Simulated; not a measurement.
# Ge_C-Bi_Si in SiC (F-43m), charge 0, part 2 of 2

Wanted: the geometry of Ge_C-Bi_Si at charge 0 in SiC (F-43m), and the states that it brings. We take a cell of 54 host atoms with 1 C and 1 Si taken out and 1 Ge and 1 Bi put in.

Plane-wave PAW DFT, r2SCAN; relaxation and single points of a defect supercell.

So far: Starting point; Relaxation, r2SCAN.

## Step 2: Relaxation, r2SCAN (continued)

Level of this step: plane-wave PAW DFT, r2SCAN; relaxation of all atoms of a defect supercell; PAW set soft_1.

The steps of the relaxation:

```csv
step,energy less that of the first step (eV),largest force component (eV/Å)
1,0.0000,16.0635
2,-10.1650,3.9139
3,-13.2831,1.5470
4,-13.5089,0.5640
5,-13.5348,0.0775
6,-13.5369,0.0297
7,-13.5369,0.0191
```

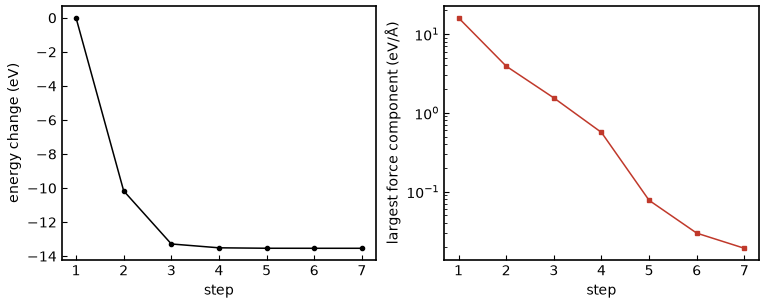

Energy and largest force along the relaxation.

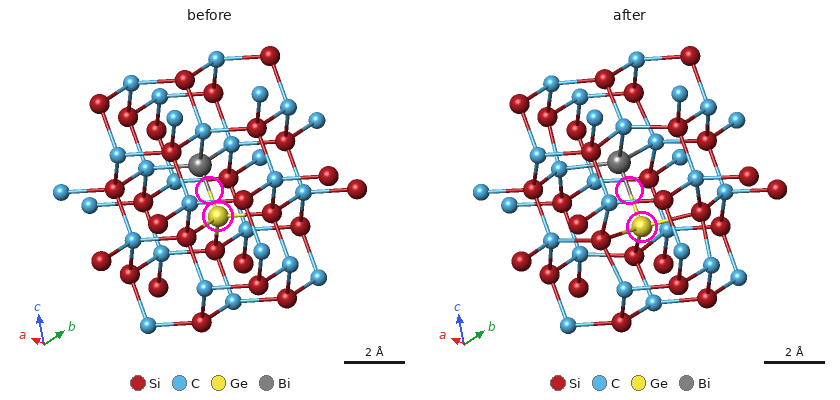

Before and after: the atoms that start within 5 Å of the centre. Ge28, which moves most, is ringed if it is among them. A ring with no atom in it marks the empty centre.

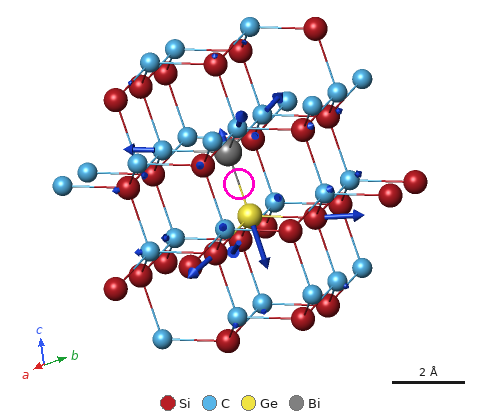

Displacements in the relaxation from the typed sites near the centre, exaggerated, the mean shift taken out; the longest in the cell stands for 0.36 Å. A ring marks the centre wherever it is empty.

The atoms that moved most (Å, from the sites as typed, ahead of the random displacement, the mean shift of all atoms taken out):

```csv
atom,dx,dy,dz,length
Ge28,-0.215,-0.215,0.198,0.363
Si27,-0.185,-0.185,-0.220,0.342
Si45,-0.173,0.206,0.175,0.321
Si33,0.206,-0.173,0.174,0.321
C30,0.153,0.153,0.147,0.262
C12,0.146,-0.147,-0.145,0.253
C24,-0.147,0.146,-0.145,0.252
Bi29,0.066,0.066,-0.060,0.111
```

The largest force component ends at 0.0191 eV/Å, within the tolerance of 0.02 eV/Å. The energy fell by 13.54 eV, counted from the randomly displaced start.

The atoms nearest to the centre after the run:

```csv
atom,distance (Å)
Bi29,1.053
Ge28,1.307
C12,2.605
C24,2.614
C30,2.618
Si33,2.659
Si45,2.669
Si27,2.686
```

## Step 3: Levels and charges at this geometry

This run also reports how far each state near the gap is spread, and the spin density at the nuclei.

q0_M1.point/input.yaml

```yaml
crystal:
  checkpoint: "../q0_M1.relax.run"
  host: checkpoint
basis:
  ecutwfc: 500
  xc_grid: 2
hamiltonian:
  xc: r2scan
  pseudopotentials: { kind: paw, paw: { folder: soft_1 } }
kpoints:
  mp_grid: { grid: [2, 2, 2], shift: [0.5, 0.5, 0.5] }
magnetization:
  spin_polarized: true
  initial_magnetization: 1
  spin_locking: { lock_magnetization: hard }
scf:
  occupations: { method: fixed }
  max_iter: 80
output:
  forces: true
  eigenvalues: true
  charged_corrections:
    epsilon: 7.06
    static_epsilon: 10.43
    defect_position: [0.375, 0.375, 0.541667]
  eigenstates: { localisation: true }
  populations: true
  efg: {}
checkpoint:
  read: "../q0_M1.relax.run"
  write: "../q0_M1.point.run"
  compress: false
  write_wavefunctions: false
  write_every: 100000
```

The run is started by

```sh
$ dft run input.yaml --threads 4 --pin off --max-ram 7536MiB --backend cpu --events-out ev --progress --plain --runs-dir out
```

Numbers of over 12 decimals in the logs are rounded to 6 here.

Log:

```text
[...]
crystal.checkpoint: the structure is that of <dir>, a `relax` run, at its step 7: its result, under r2scan at a charge of 0 e; 54 atoms read, 0 with a starting moment; crystal.structure_sha256 for this input is
Bi: output.efg is read without spin–orbit coupling, which moves field gradients at and beside such atoms by some per cent and up to a factor of two; PAW files take it under magnetization.noncollinear and magnetization.spin_orbit
[...]
Crystal: 54 atoms, lattice volume = 558.142 Å³
Basis set: ecut = 500 eV, 14163 PW (Γ), exchange–correlation on 144×144×144 points (8 copies of the dense FFT grid, shifted against one another)
Bands: 173, of which v1, the nominal top of the filled ones, is band 119 counted from 1 (118 counted from 0)
Symmetry: 1 space group operations
[...]
k-points: 4 of 8 (time reversal used)
[...]
Stability of the state it starts from, as read at its close in the collinear treatment: not read, because the mixer in use, unlike msr1, does not test its closes by its own steps (another_mixer); its run was given moments
Starting moments: Σ|m| = 1 μB on 54 of 54 sites; this step starts from the density that it was given
[...]
SCF iter   1: F=—  HF=-39879.188703 eV  |F-HF|=—  |Δ(HF+E_count)|=         —  Δρ=5.37e-7 (↑5.37e-7 ↓5.30e-7)  dr2=4.93e-9  dr2_τ=1.39e-11  dr2_m=3.12e-12  M=1.000 μB ∫|m|=1.047 μB  β_m=1.20  ethr=6.59e-12  ⟨swp⟩=3.1  Hψ=3255  notcnv=0
[...]
SCF iter   2: F=-39879.188703 eV  HF=-39879.188703 eV  |F-HF|=1.76e-9  |Δ(HF+E_count)|=   1.34e-9  Δρ=4.20e-7 (↑4.20e-7 ↓4.09e-7)  dr2=3.03e-9  dr2_τ=8.34e-12  dr2_m=5.76e-13  M=1.000 μB ∫|m|=1.047 μB  ethr=2.08e-12  ⟨swp⟩=2.0  Hψ=2364  notcnv=0
SCF 1 converged in 2 iterations: F = -39879.188703 eV  dr2 = 3.03e-9
[...]
this state was not tested for a lower state beside it, because the mixer in use, unlike msr1, does not test its closes by its own steps (another_mixer; see scf.mixing.algorithm and scf.lower_state_search)
SCF converged after 2 iterations
Magnetization: 1.0000 μB (119.0000 up, 118.0000 down)
Absolute magnetization: 1.0487 μB (∫|ρ↑−ρ↓|, with the PAW one-centre terms)
[...]
Per-site moments (μB) at R_I (Å): [(0.0040663, 0.777639), (0.00376796, 0.778619), (0.00456167, 0.761774), [... 51 left out ...]
Free energy (F): -39879.188703 eV
[...]
Internal energy: -39879.188703 eV  (E = F + TS)
E sigma→0 (E₀):  -39879.188703 eV
Fermi energy:    12.412650 (↑ 12.537197, ↓ 10.869575) eV
[...]
--- Forces (eV/Å), atoms counted from 1 ---
  atom   1  Si    -0.00029254    -0.00134360     0.00300663
  atom   2  C     -0.00225831    -0.00312978     0.00694875
  [... 9 atoms left out ...]
  atom  12  C      0.00554401     0.00315058    -0.01300923
  [... 3 atoms left out ...]
  atom  16  C      0.00642055    -0.00544819    -0.00920830
  [... 7 atoms left out ...]
  atom  24  C      0.00287460     0.00834435    -0.01428172
  [... 2 atoms left out ...]
  atom  27  Si     0.01603868     0.01377570     0.00110094
  atom  28  Ge    -0.00660531    -0.00557751     0.01327138
  atom  29  Bi     0.00665840     0.00633359     0.00946281
  atom  30  C     -0.01037572    -0.01080995    -0.00328610
  [... 2 atoms left out ...]
  atom  33  Si     0.00757448    -0.00673199     0.00565184
  atom  34  C      0.00325452     0.00173481    -0.00529630
  [... 10 atoms left out ...]
  atom  45  Si    -0.00475515     0.00524803     0.00458228
  [... 9 atoms left out ...]
  max |Σ_I F_I| component: 3.82e-3 eV/Å
--- PAW observables at the nuclei: V_zz in 10²¹ V/m², potentials from the cell's mean, atoms counted from 1 ---
  [... 22 lines on atoms farther from the defect left out ...]
  atom  12  C  V_zz =    +2.399182   η = 0.2255   by run symmetry: allowed
            electrostatic potential = -419.497631 V   contact ρ = 866.498085 e/Å³   contact ρ_s (e/Å³): all electrons +0.122544, valence +0.117597
  [... 6 lines on atoms farther from the defect left out ...]
  atom  16  C  V_zz =    -0.900655   η = 0.6430   by run symmetry: allowed
[...]
atom  24  C  V_zz =    +2.398898   η = 0.2256   by run symmetry: allowed
[...]
atom  27  Si V_zz =    -0.593658   η = 0.8565   by run symmetry: allowed
[...]
atom  28  Ge V_zz =   +25.789212   η = 0.0074   by run symmetry: allowed
[...]
atom  29  Bi V_zz =   -48.269047   η = 0.0196   by run symmetry: allowed
[...]
atom  30  C  V_zz =    +2.511437   η = 0.1793   by run symmetry: allowed
[...]
atom  33  Si V_zz =    -0.698798   η = 0.4611   by run symmetry: allowed
[...]
atom  34  C  V_zz =    -0.815285   η = 0.7836   by run symmetry: allowed
[...]
atom  45  Si V_zz =    -0.697756   η = 0.4628   by run symmetry: allowed
[...]
--- Band table (eV; the first three rows and the last of 8) ---
[...]
[... further k-points left out ...]
--- Löwdin populations: 54 sites ---
  site symbol       q [e]    m [muB]
     0     Si      2.9555     0.0217
     1      C      4.9823     0.0094
  [... 9 atoms left out ...]
    11      C      4.9642     0.0102
  [... 3 atoms left out ...]
    15      C      4.9807     0.0038
  [... 7 atoms left out ...]
    23      C      4.9642     0.0102
  [... 2 atoms left out ...]
    26     Si      3.1299     0.0440
    27     Ge     14.2745     0.0162
    28     Bi     13.7977     0.0119
    29      C      4.9615     0.0120
  [... 2 atoms left out ...]
    32     Si      3.1273     0.0307
    33      C      4.9821     0.0090
  [... 10 atoms left out ...]
    44     Si      3.1273     0.0307
  [... 9 atoms left out ...]
  spilling = 0.010123 (of n_electrons = 237.000000)
```

It took 51 s on 4 threads of Arm Neoverse V2, shared host; peak memory 2.9 GiB; 3.3 min of CPU time.

States next to the filling edge at the first k-point, on the run's own zero (eigenstates.tsv). The participation number counts the atoms that a state is spread over, of 54; bands count from 0.

```csv
spin,band,energy (eV),occupation,participation,largest share on,share
down,112,9.341,1.00,29.1,C54,0.08
down,113,9.721,1.00,31.8,C14,0.06
down,114,9.736,1.00,30.4,C4,0.05
down,115,10.244,1.00,11.3,Ge28,0.21
down,116,10.773,1.00,12.9,Ge28,0.19
down,117,10.870,1.00,11.5,Ge28,0.17
down,118,12.742,0.00,45.7,Si27,0.05
down,119,12.911,0.00,47.4,Si3,0.04
down,120,12.934,0.00,48.6,Bi29,0.03
down,121,13.435,0.00,37.6,Bi29,0.08
down,122,13.689,0.00,49.6,Si51,0.04
up,113,9.711,1.00,31.7,C14,0.06
up,114,9.725,1.00,30.4,C4,0.05
up,115,10.216,1.00,11.5,Ge28,0.20
up,116,10.757,1.00,13.1,Ge28,0.19
up,117,10.854,1.00,11.6,Ge28,0.17
up,118,12.537,1.00,42.6,Si27,0.06
up,119,12.799,0.00,46.6,Si3,0.04
up,120,12.834,0.00,49.1,Bi29,0.03
up,121,13.325,0.00,40.1,Bi29,0.07
up,122,13.587,0.00,49.6,Si51,0.04
up,123,13.671,0.00,46.1,Si35,0.04
```

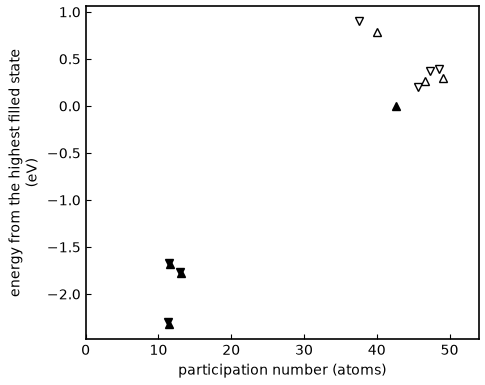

States next to the filling edge at the first k-point: energy against spread. Filled marks are occupied, open marks empty; triangles up and down are the spins.

Valence electrons by atom (Löwdin), nearest atoms first, with the excess over far atoms of the same element, which can also hold differences between inequivalent host sites (the log counts sites from 0):

```csv
atom,distance from the centre (Å),electrons,excess
Bi29,1.05,13.798,-
Ge28,1.31,14.274,-
C12,2.60,4.964,-0.016
C24,2.61,4.964,-0.016
C30,2.62,4.962,-0.019
Si33,2.66,3.127,0.180
Si45,2.67,3.127,0.180
Si27,2.69,3.130,0.182
```

The atoms' spheres hold 0.19 of the 1 μB, none over 0.01 μB.

Contact couplings A = (2/3) μ0 ge μB gN μN ρs / (2S h), for each element's most abundant magnetic isotope:

```csv
atom,isotope,distance from the centre (Å),contact spin density (e/Å³),A (MHz)
Ge28,73Ge,1.31,1.48,-34.4
C50,13C,4.95,0.177,29.5
C38,13C,4.96,0.177,29.4
C14,13C,4.95,0.176,29.4
Bi29,209Bi,1.05,0.269,29.2
C10,13C,3.28,0.161,26.8
C22,13C,3.28,0.160,26.7
C30,13C,2.62,0.156,26.0
C2,13C,4.45,0.152,25.3
C46,13C,3.28,0.147,24.6
```

## Step 4: Summary of results

```yaml
charge: 0
total_moment: 1.00 μB, locked in the input
energy_gained_in_the_first_finished_relaxation_of_this_state_as_set_up: 13.54 eV, from the randomly displaced start
largest_displacement_from_the_ideal_sites: 0.36 Å
atoms_nearest_to_the_centre: Bi 1.05, Ge 1.31, C 2.60, C 2.61, C 2.62, Si 2.66, Si 2.67, Si 2.69 Å
states_at_the_filling_edge: highest filled above lowest empty
```

In words: At charge 0 the cell relaxes by 13.54 eV from its start (a figure that depends in part on that start) in its first finished relaxation; after the last one (r2SCAN) atoms stand up to 0.36 Å from the ideal sites. The energy fell by 13.537 eV from the randomly displaced start; against the sites as typed, Ge28 ends farthest off, by 0.36 Å, once the mean shift is taken out. Under r2SCAN at a 2×2×2 shifted mesh, the highest filled level lies above the lowest empty one, over k-points or spin channels, which fixed occupations don't describe. Under r2SCAN the spin or a carrier reads as spread out; as far as it is, those hyperfine couplings shrink as the cell grows and aren't those of a centre alone. Keep in mind: r2SCAN makes the gap too small and tends to spread out bound carriers; spin–orbit coupling, which can matter with heavy atoms, is left out.

[Logs are printed without paths, hosts, clocks, repeated set-up lines and the standing remarks that a program may print on its own settings, such as how far it seeks lower states.]

[Hosts, paths, dates, database ids (printed as entryN), source tags and the programs' standing remarks are cut or masked in the printed files.]

[A defect's name tells the site on which it was built; relaxed atoms can leave that site.]

[For some hosts the program warned that the k-mesh of the response run may be too coarse for force constants and the static dielectric constant; such warnings are not shown here.]
